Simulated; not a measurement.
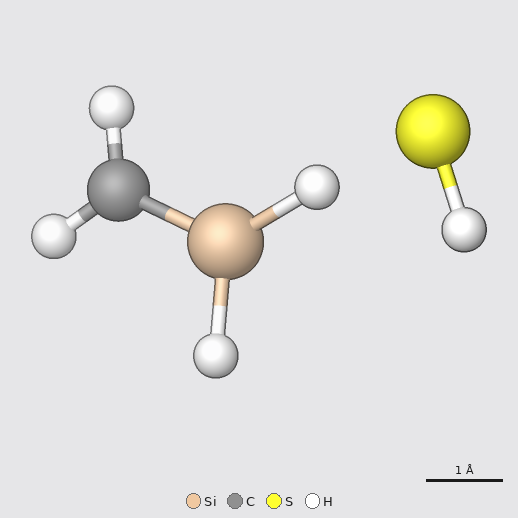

The picture comes from a calculation with the program.

Every bond is drawn as one stick, whatever its order.

Charge −1, singlet.

Describe the molecule.

Formula CH5SSi(-). Judged by distances it falls into 2 fragments: CH4Si, HS. The point group is C1. Coordination: 1 Si trigonal planar; 1 C trigonal planar.

Run time: the run behind this (8 atoms in its input) took 61 s of wall time on 2 threads of Intel Xeon 6975P-C. The host was shared with other jobs. The program was a development build.
